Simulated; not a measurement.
# 10 HCl in a periodic box: molecular dynamics, part 2 of 3

Aim: see how the packed molecules move, order and perhaps react. The start is relaxed first. Runs: 300 steps of 0.5 fs under a Langevin thermostat at 300 K; 400 steps of 0.5 fs under a Langevin thermostat at 300 K. The molecules were packed at random to 1.187 g/cm³.

DFT PBE+D3(BJ), plane waves, PAW, scalar-relativistic, no spin polarisation. The steps go on from the part before.

## (6) The trajectory

The trajectory, every 12 steps (energies from step 0); msd is the mean square displacement from the start, the centre of mass held:

```csv
time (fs),T (K),potential energy change (meV/atom),msd H (Å²),msd Cl (Å²)
0.0,285,0.0,0.000,0.000
6.0,322,6.0,0.008,0.001
12.0,235,12.9,0.023,0.004
18.0,305,9.1,0.049,0.007
24.0,308,13.8,0.083,0.012
30.0,287,22.3,0.116,0.018
36.0,357,14.6,0.166,0.025
42.0,382,16.3,0.233,0.034
48.0,321,25.4,0.285,0.044
54.0,299,23.9,0.338,0.052
60.0,296,21.2,0.379,0.061
66.0,284,21.9,0.435,0.068
72.0,223,25.2,0.492,0.074
78.0,208,25.9,0.535,0.080
84.0,275,23.1,0.580,0.084
90.0,198,24.3,0.604,0.088
96.0,213,26.0,0.602,0.091
102.0,272,21.5,0.592,0.093
108.0,262,23.6,0.600,0.097
114.0,222,22.1,0.599,0.104
120.0,200,22.6,0.586,0.110
126.0,238,25.1,0.590,0.115
132.0,206,24.7,0.578,0.121
138.0,224,23.4,0.560,0.125
144.0,188,26.8,0.555,0.128
150.0,232,24.3,0.514,0.130
```

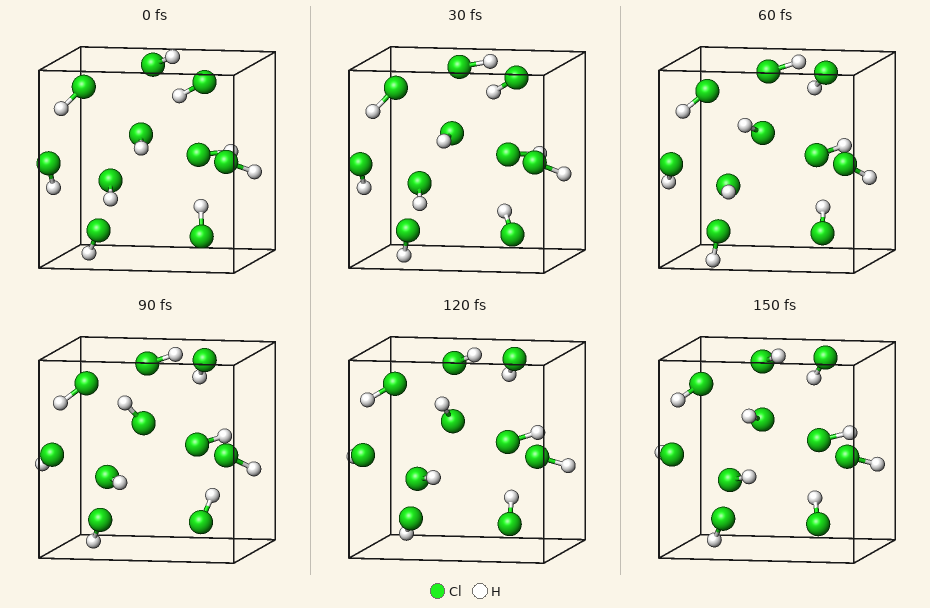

Six frames of the run, seen slightly off an axis. Each atom of the cell is drawn once. Atoms are followed across the cell's faces. Sticks are the contacts of the first frame, kept unless stretched by 40 %.

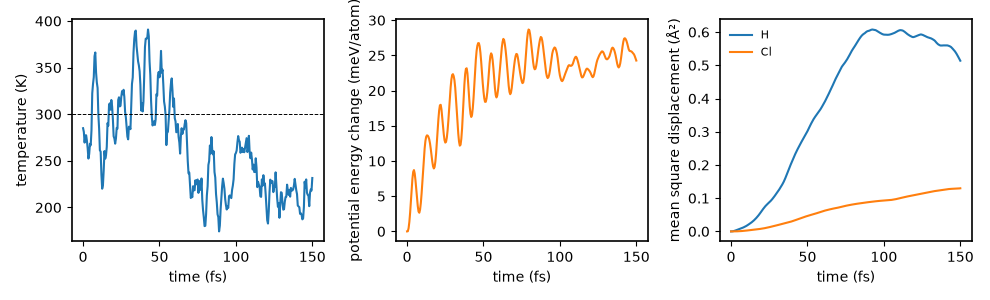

Traces against time; each panel has its own scale. The dashed line is the set temperature.

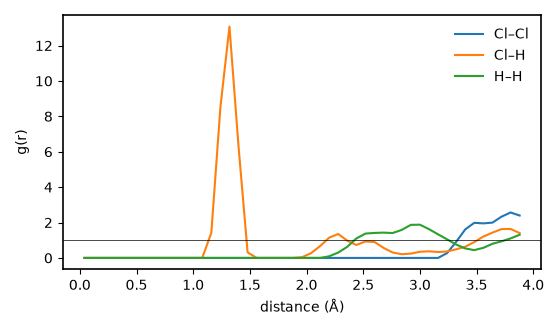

Pair distribution functions over the second half of the run, in bins of 0.08 Å, lightly smoothed, out to 4.0 Å.

First peaks of g(r) (not always the tallest), and, where a minimum follows, the mean number of second-named atoms round a first-named one up to the next minimum:

```csv
pair,peak (Å),height,minimum (Å),neighbours
Cl–H,1.32,13.1,1.56,1.0
H–H,3.00,1.9,3.48,2.8
```

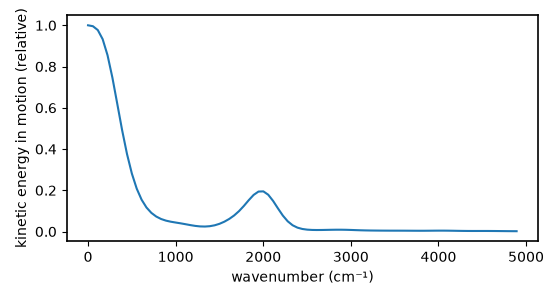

Power spectrum of the mass-weighted velocities; a run of 150 fs resolves no finer than about 440 cm⁻¹.

## (7) Snapshots as a file

Positions (Å) and forces (eV/Å):

```xyz
20
Lattice="7.990 0.000 0.000 0.000 7.990 0.000 0.000 0.000 7.990" Properties=species:S:1:pos:R:3:forces:R:3 pbc="T T T" time_fs=30.0 T=287 dE=0.4468
Cl    2.026    1.498    2.625   -0.416   -0.130    0.229
H     3.099    1.733    1.934    0.433    0.093   -0.120
Cl    0.551    4.816    3.691   -0.776    0.645    0.111
H    -0.178    5.949    3.678    0.544   -0.714    0.041
Cl    5.132    1.684    1.091   -0.173    0.097   -0.190
H     4.438    1.375   -0.001    0.247   -0.137    0.134
Cl    2.988    0.730    6.572   -0.039   -0.295   -0.374
H     3.390   -0.127    5.640    0.041    0.199    0.290
Cl    3.634    6.559    3.780   -0.447    0.970   -0.248
H     2.932    7.609    3.264    0.505   -0.753    0.331
Cl    6.098    6.340    7.496   -0.947   -1.731   -1.080
H     5.493    5.267    6.818    0.982    1.600    0.971
Cl    2.116    5.320    0.656    0.066    0.064   -0.321
H     1.261    4.818    1.491    0.019    0.041    0.251
Cl    5.164    3.494    5.066    0.963    0.047   -0.072
H     6.491    3.446    4.905   -0.969    0.070    0.157
Cl    7.052    8.130    3.952    0.126   -0.091    0.174
H     6.284    8.121    2.917   -0.157    0.011   -0.194
Cl    0.183    2.738    7.135    0.088    1.270    0.204
H     0.387    4.046    7.415   -0.093   -1.256   -0.293
20
Lattice="7.990 0.000 0.000 0.000 7.990 0.000 0.000 0.000 7.990" Properties=species:S:1:pos:R:3:forces:R:3 pbc="T T T" time_fs=60.0 T=296 dE=0.4232
Cl    2.059    1.449    2.526   -0.604   -0.106    0.150
H     3.308    1.728    2.425    0.459    0.162   -0.227
Cl    0.706    4.786    3.683   -0.625    0.175    0.358
H    -0.150    5.738    3.994    0.330   -0.242   -0.159
Cl    5.230    1.723    1.066    0.213    0.123    0.008
H     4.850    1.417   -0.144   -0.185   -0.074    0.121
Cl    2.958    0.784    6.439   -0.204    0.478    0.545
H     3.372   -0.128    5.647    0.272   -0.545   -0.563
Cl    3.656    6.578    3.719    0.795   -0.618    0.494
H     2.904    7.412    3.112   -0.568    0.660   -0.426
Cl    6.197    6.339    7.706   -0.932   -0.717   -0.832
H     5.280    5.676    6.968    1.001    0.592    0.758
Cl    2.143    5.331    0.712   -0.047    0.015   -0.329
H     1.259    5.160    1.661    0.132    0.019    0.063
Cl    5.175    3.533    5.079    0.211   -0.046    0.070
H     6.320    3.046    5.512   -0.208    0.165   -0.017
Cl    7.039    8.159    3.952    0.363   -0.003    0.305
H     6.111    7.860    3.123   -0.370   -0.089   -0.275
Cl    0.145    2.686    6.942   -0.079    0.394    0.064
H     0.128    3.927    7.359    0.047   -0.342   -0.109
20
Lattice="7.990 0.000 0.000 0.000 7.990 0.000 0.000 0.000 7.990" Properties=species:S:1:pos:R:3:forces:R:3 pbc="T T T" time_fs=90.0 T=198 dE=0.4853
Cl    2.103    1.416    2.484   -0.661   -0.252    0.102
H     3.148    2.157    2.392    0.511    0.132   -0.091
Cl    0.716    4.806    3.706   -0.006   -0.288    0.115
H    -0.096    5.762    3.985   -0.217    0.363    0.133
Cl    5.254    1.801    1.129   -0.113    0.028   -0.153
H     4.483    1.356    0.171    0.087   -0.009    0.064
Cl    2.924    0.744    6.343    0.095   -0.268   -0.010
H     3.326   -0.244    5.569    0.000    0.254    0.125
Cl    3.813    6.659    3.687   -0.577    0.708   -0.537
H     3.032    7.625    3.072    0.777   -0.623    0.531
Cl    6.220    6.290    7.812    0.334    0.150    0.218
H     5.305    5.888    7.017   -0.291   -0.216   -0.262
Cl    2.173    5.273    0.760    0.308   -0.026   -0.665
H     1.428    5.588    1.764   -0.189   -0.074    0.338
Cl    5.139    3.555    5.065   -0.447    0.383   -0.403
H     5.819    2.933    5.950    0.446   -0.251    0.363
Cl    7.040    8.200    3.934   -0.313   -0.395   -0.189
H     5.990    7.577    3.427    0.303    0.337    0.243
Cl    0.158    2.645    6.859   -0.181   -1.252   -0.411
H     0.273    3.821    7.276    0.135    1.298    0.489
20
Lattice="7.990 0.000 0.000 0.000 7.990 0.000 0.000 0.000 7.990" Properties=species:S:1:pos:R:3:forces:R:3 pbc="T T T" time_fs=120.0 T=200 dE=0.4511
Cl    2.117    1.426    2.405   -0.092    0.209    0.147
H     3.074    2.286    2.593   -0.054   -0.080   -0.079
Cl    0.672    4.825    3.807    0.110   -0.491   -0.028
H     0.150    5.944    4.160   -0.224    0.536    0.041
Cl    5.255    1.828    1.191    0.296    0.196    0.194
H     4.273    1.438    0.463   -0.227   -0.162   -0.341
Cl    2.860    0.663    6.313   -0.021   -0.035    0.183
H     3.394   -0.349    5.702    0.080    0.003   -0.046
Cl    3.894    6.717    3.642    0.223   -0.354    0.079
H     3.541    7.914    3.272   -0.286    0.137   -0.191
Cl    6.184    6.277    7.856    0.799    0.396    0.606
H     5.265    5.858    7.109   -0.761   -0.445   -0.652
Cl    2.215    5.230    0.686    0.536   -0.036   -0.903
H     1.416    5.131    1.674   -0.544   -0.035    0.775
Cl    5.182    3.534    5.149   -0.403    0.202   -0.188
H     6.160    3.301    5.957    0.374   -0.098    0.194
Cl    6.989    8.225    3.911    0.916    0.307    0.222
H     5.880    7.617    3.714   -0.648   -0.388   -0.119
Cl    0.170    2.526    6.882   -0.158   -0.130   -0.012
H     0.892    3.503    7.321    0.086    0.267    0.117
20
Lattice="7.990 0.000 0.000 0.000 7.990 0.000 0.000 0.000 7.990" Properties=species:S:1:pos:R:3:forces:R:3 pbc="T T T" time_fs=150.0 T=232 dE=0.4855
Cl    2.092    1.526    2.356    0.147    0.438    0.299
H     2.953    2.489    2.615   -0.304   -0.547   -0.166
Cl    0.657    4.873    3.881    0.006   -0.277    0.035
H     0.581    6.122    4.204   -0.141    0.219   -0.034
Cl    5.217    1.917    1.175    0.117    0.041   -0.068
H     4.509    1.398    0.222   -0.039   -0.006   -0.034
Cl    2.812    0.502    6.299   -0.512    0.522    0.595
H     3.640   -0.273    5.726    0.533   -0.469   -0.356
Cl    3.932    6.729    3.649   -0.323    0.171   -0.252
H     3.243    7.817    3.290    0.313   -0.334    0.008
Cl    6.098    6.296    7.900    0.433    0.521    0.606
H     5.467    5.687    6.991   -0.403   -0.590   -0.664
Cl    2.228    5.171    0.682   -0.237   -0.247    0.074
H     1.379    4.856    1.635    0.222    0.195   -0.176
Cl    5.214    3.525    5.218    0.865   -0.102    0.186
H     6.499    3.245    5.503   -0.936    0.227   -0.124
Cl    7.005    8.190    3.935   -0.046   -0.140    0.105
H     5.855    7.534    3.872    0.325    0.242   -0.076
Cl    0.168    2.450    6.936    0.957    0.775    0.365
H     1.151    3.306    7.300   -0.978   -0.641   -0.324
```

On run 1: Against a set 300 K the second half averages 224 K with a spread of 24 K (in equilibrium 20 atoms would scatter by about 55 K, over a far longer run); 24 meV/atom has gone into potential energy, and a thermostat that acts over some 50 fs has not made it up in 150 fs. Over the second half H atoms stand 0.8 Å (root mean square) from where they began, and the farthest move is 1.7 Å.

## (8) Run 2

400 steps of 0.5 fs under a Langevin thermostat at 300 K, starting from the last frame of an earlier run, with new velocities. H is given a mass of 2.014 u.

Input file input.yaml:

```yaml
accuracy: low
crystal:
  lattice:
    - [7.98957, 0.0, 0.0]
    - [0.0, 7.98957, 0.0]
    - [0.0, 0.0, 7.98957]
  atoms:
    - { symbol: Cl, position: [0.2618732, 0.19096459, 0.29490454] }
    - { symbol: H, position: [0.36966125, 0.31152501, 0.32728038] }
    - { symbol: Cl, position: [0.08222695, 0.60989189, 0.48574267] }
    - { symbol: H, position: [0.07270856, 0.76628328, 0.52617132] }
    - { symbol: Cl, position: [0.65297663, 0.23988567, 0.14709345] }
    - { symbol: H, position: [0.56440223, 0.17495013, 0.02778864] }
    - { symbol: Cl, position: [0.35197458, 0.06283077, 0.78842695] }
    - { symbol: H, position: [0.45565483, -0.03421067, 0.71672391] }
    - { symbol: Cl, position: [0.49218899, 0.84223756, 0.45677405] }
    - { symbol: H, position: [0.40591338, 0.97846237, 0.41183799] }
    - { symbol: Cl, position: [0.76324406, 0.78799573, 0.98883797] }
    - { symbol: H, position: [0.68424574, 0.71174709, 0.87499281] }
    - { symbol: Cl, position: [0.27881122, 0.64724619, 0.08536438] }
    - { symbol: H, position: [0.17264131, 0.60785261, 0.20469702] }
    - { symbol: Cl, position: [0.65260866, 0.44125408, 0.65308566] }
    - { symbol: H, position: [0.81338169, 0.40620065, 0.68877226] }
    - { symbol: Cl, position: [0.87673139, 1.02508004, 0.49253204] }
    - { symbol: H, position: [0.73279466, 0.94297905, 0.4845835] }
    - { symbol: Cl, position: [0.02098793, 0.30671718, 0.86810813] }
    - { symbol: H, position: [0.14409351, 0.4138216, 0.91371085] }
basis:
  ecutwfc: 420.0
kpoints:
  mp_grid: { grid: [1, 1, 1] }
hamiltonian:
  xc: pbe
  dispersion: d3bj
scf:
  occupations: { method: fermi_dirac, width: 0.05 }
  lower_state_search: "off"
md:
  timestep: 0.5
  n_steps: 400
  ensemble: nvt_langevin
  temperature: 300.0
  initial_velocities: maxwell_boltzmann
  seed: 474621
  friction: 0.01
  masses: [{ species: H, mass: 2.014 }]
```

Started as:

```console
dft run input.yaml --threads 1 --pin off --max-ram 3072MiB --backend cpu --events-out ev --progress --plain --runs-dir out
```

Standard output, shortened:

```text
Warning: md: disabling space-group detection — thermal motion breaks the input geometry's symmetry, so no spatial operation reduces the k-mesh or symmetrises the density; time reversal is kept, so that k and −k are solved as one point where they differ and the mesh holds both, and exact [...]
Warning: RAYON_NUM_THREADS=1 ignored (pool sized by the plan → 1); use --threads N
[...]
Pseudopotentials: kind: paw
Pseudopotential: Cl, paw, valence charge 7, recommended cutoff 420 eV (normal), Cl.paw
Pseudopotential: H, paw, valence charge 1, recommended cutoff 420 eV (normal), H.paw
[...]
md step     3: t =     1.50 fs  T =   287.0 K  F+E_penalty+E_count = -10964.05391626 eV  E_kin = 0.742017 eV  (6 SCF iters)
[...]
md step     6: t =     3.00 fs  T =   285.3 K  F+E_penalty+E_count = -10964.01172688 eV  E_kin = 0.737567 eV  (4 SCF iters)
[...]
md step     9: t =     4.50 fs  T =   261.0 K  F+E_penalty+E_count = -10963.97801104 eV  E_kin = 0.674828 eV  (4 SCF iters)
[...]
md step    12: t =     6.00 fs  T =   262.1 K  F+E_penalty+E_count = -10963.99106304 eV  E_kin = 0.677487 eV  (4 SCF iters)
md step    13: t =     6.50 fs  T =   284.2 K  F+E_penalty+E_count = -10964.00390136 eV  E_kin = 0.734818 eV  (4 SCF iters)
```

## (9) The output, continued: dynamics from the last frame of the run before

The log, continued, shortened:

```text
md step    14: t =     7.00 fs  T =   283.6 K  F+E_penalty+E_count = -10964.01570211 eV  E_kin = 0.733186 eV  (4 SCF iters)
[...]
md step    30: t =    15.00 fs  T =   264.5 K  F+E_penalty+E_count = -10963.98553797 eV  E_kin = 0.683865 eV  (6 SCF iters)
[...]
md step    46: t =    23.00 fs  T =   252.2 K  F+E_penalty+E_count = -10963.89170873 eV  E_kin = 0.652091 eV  (4 SCF iters)
[...]
  atom   3  Cl    -0.68241692    -0.79214510     0.50331764
  atom   4  H      0.65303515     0.70216262    -0.37070431
  atom   5  Cl    -0.24734826    -0.10386566    -0.70352773
  atom   6  H      0.09923937     0.15378394     0.78160304
  atom   7  Cl     0.20464434    -0.10101361    -0.34240913
  atom   8  H     -0.25738328     0.14257021     0.30311292
[...]
--- MD trajectory: 400 steps, t = 0.0 → 200.0 fs ---
  final state: T = 357.3 K   F+E_penalty+E_count = -10963.68888994 eV   E_kin = 0.923740 eV
```

Wall time 7.9 min (1 thread of Intel Xeon Platinum 8488C (Sapphire Rapids), shared host); peak memory 0.5 GiB.

## (10) Frames and traces

One step in 21; energies are changes from step 0; msd is the mean square displacement from the start, the centre of mass held:

```csv
time (fs),T (K),potential energy change (meV/atom),msd H (Å²),msd Cl (Å²)
0.0,285,0.0,0.000,0.000
10.5,266,3.0,0.030,0.002
21.0,239,9.0,0.096,0.008
31.5,270,8.1,0.183,0.017
42.0,241,5.5,0.267,0.030
52.5,277,4.9,0.332,0.043
63.0,279,4.4,0.388,0.059
73.5,358,-1.0,0.440,0.078
84.0,357,2.8,0.545,0.101
94.5,377,4.7,0.705,0.125
105.0,352,8.6,0.871,0.149
115.5,281,13.8,1.026,0.172
126.0,275,16.0,1.120,0.194
136.5,213,24.4,1.232,0.210
147.0,234,27.2,1.311,0.221
157.5,270,25.6,1.375,0.231
168.0,359,19.4,1.493,0.242
178.5,393,18.4,1.550,0.253
189.0,339,22.0,1.582,0.264
199.5,361,20.1,1.569,0.283
200.0,357,19.7,1.569,0.284
```

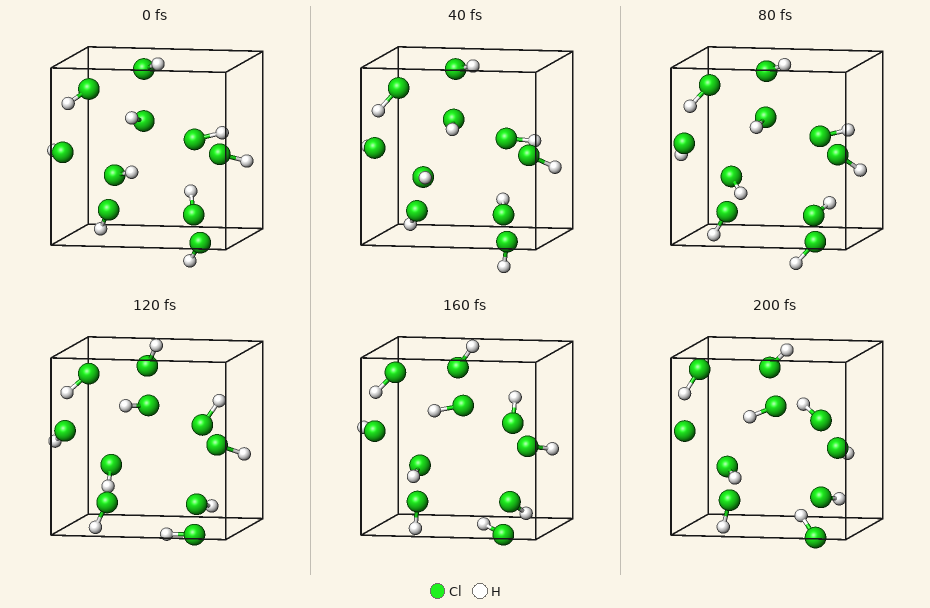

The system at six times, viewed slightly off an axis. Each atom of the cell is drawn once. Atoms are followed across the cell's faces. Sticks are the contacts of the first frame, kept unless stretched by 40 %.

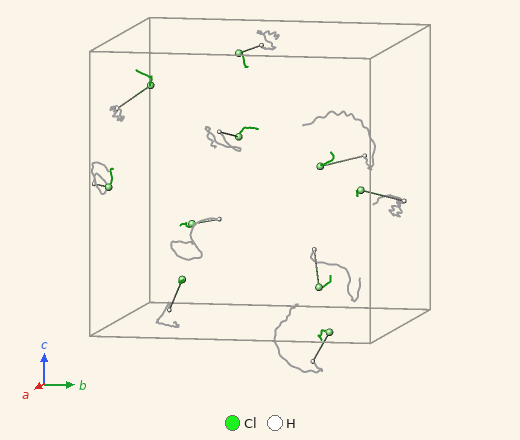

The track of every atom over the whole run, drawn from its starting place (pale balls).

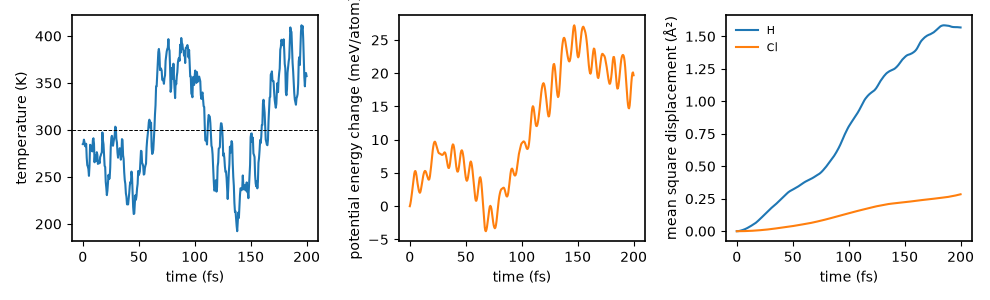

Traces against time; each panel has its own scale. The dashed line is the set temperature.

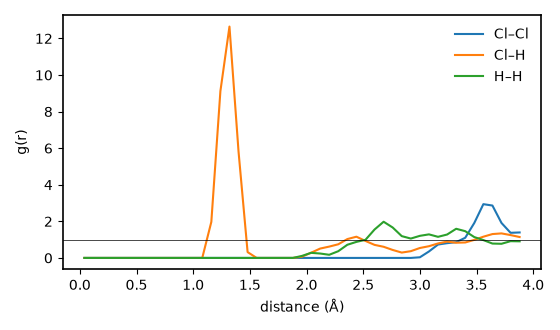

Pair distribution functions over the second half of the run, in bins of 0.08 Å, lightly smoothed, out to 4.0 Å.

First peaks of g(r) (not always the tallest), and, where a minimum follows, the mean number of second-named atoms round a first-named one up to the next minimum:

```csv
pair,peak (Å),height,minimum (Å),neighbours
Cl–Cl,3.56,2.9,-,-
Cl–H,1.32,12.6,1.56,1.0
H–H,2.68,2.0,-,-
```

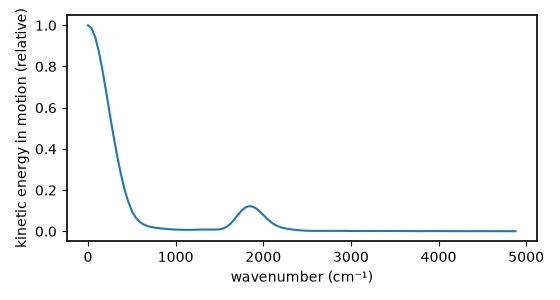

Power spectrum of the mass-weighted velocities; a run of 200 fs resolves no finer than about 330 cm⁻¹.

(Part 2 of 3 ends here.)
